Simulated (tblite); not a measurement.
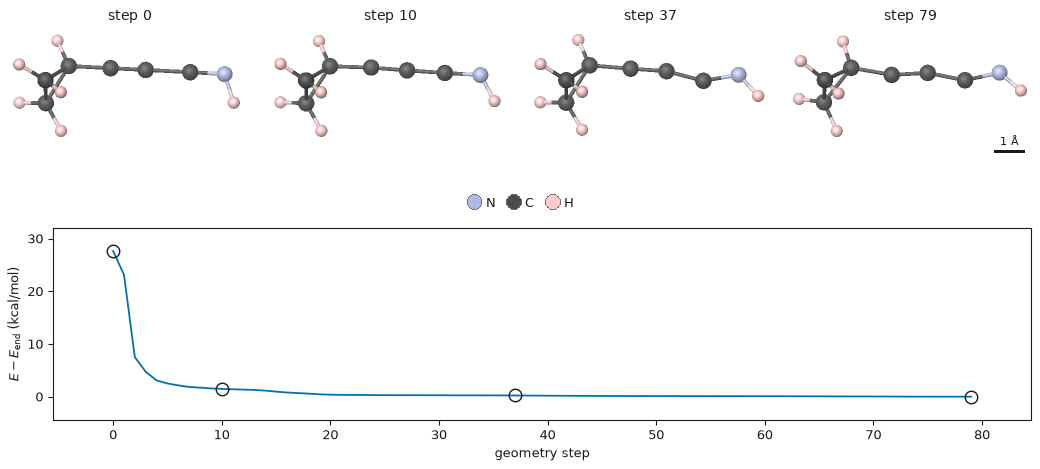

Frames of a relaxation of C₆H₆N (multiplicity 2), marked on the history of the run. Style: ball-and-stick. Shown at a tilt.

The calculation used GFN2-xTB geometry optimisation, gas phase in tblite 0.8.0. 

### What happens along the run?

The energy falls by 27.6 kcal/mol in 79 geometry steps. The largest move after the best rigid fit is that of an H atom, 0.49 Å. By element the largest moves are H 0.49 Å, C 0.33 Å, N 0.25 Å. Among the contacts that change: C–C 1.531 → 1.311 Å, C–N 1.183 → 1.228 Å, C–C 1.207 → 1.240 Å, C–C 1.438 → 1.414 Å. Bond angles that change, for instance: N–C–C 178.6° → 152.9°, C–C–C 178.4° → 163.5°, C–C–C 178.3° → 164.9°. Cost: 0.8 s on 1 thread of Intel(R) Xeon(R) Processor @ 2.70GHz, with other jobs on the host. From step 0 to 10: a C atom moves most (0.19 Å), energy −26.2 kcal/mol. From step 10 to 37: a C atom moves most (0.28 Å), energy −1.24 kcal/mol. From step 37 to 79: a C atom moves most (0.24 Å), energy −0.22 kcal/mol.
